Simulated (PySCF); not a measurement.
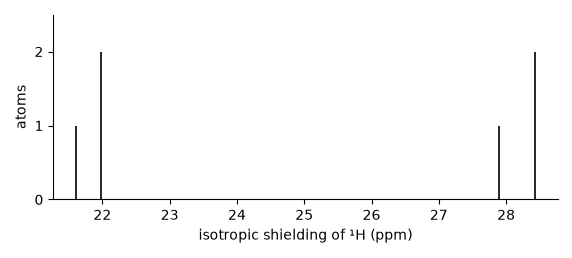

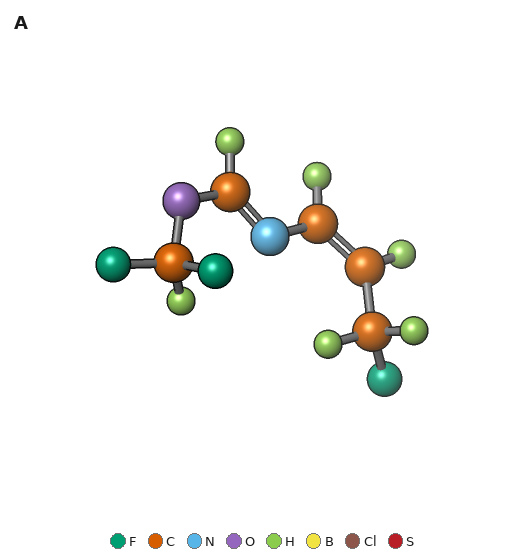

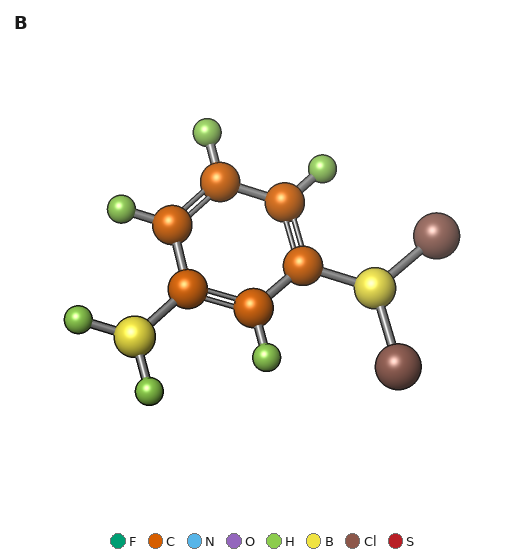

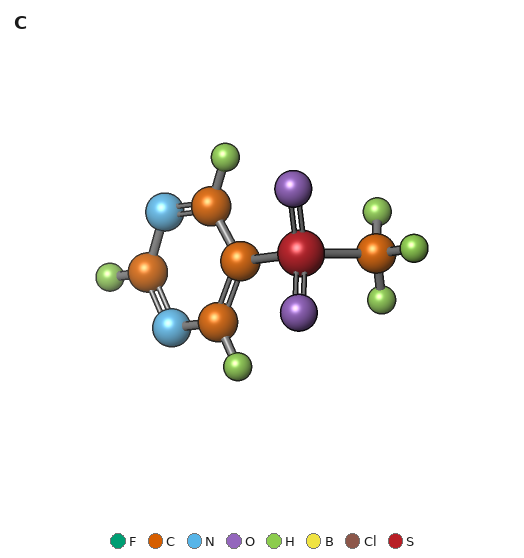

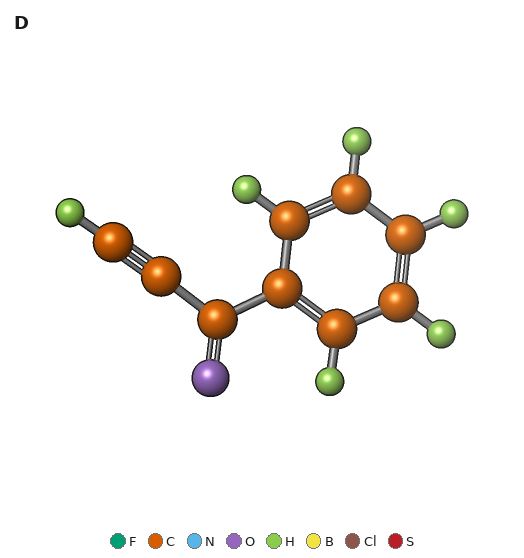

The sticks are computed shieldings of one of the molecules, for one fixed geometry (PBE0-D3(BJ)/def2-SVP) with near-equal lines merged to their mean. Low shielding means a high chemical shift. Method: GIAO PBE0/pcSseg-1 NMR shielding, non-relativistic, IEF-PCM chloroform (PySCF 2.14.0).

Match the spectrum to a structure.

Answer. C, `CS(=O)(=O)c1cncnc1`. Its 6 H atoms give lines at 21.61, 21.99 (2 atoms), 27.89, 28.42 (2 atoms) ppm.

Timing: 4 timed runs behind this (PBE0/pcSseg-1 NMR shielding; inputs of 16 atoms) needed 42 s to 1.9 min of wall time each, on one thread (processor not recorded).
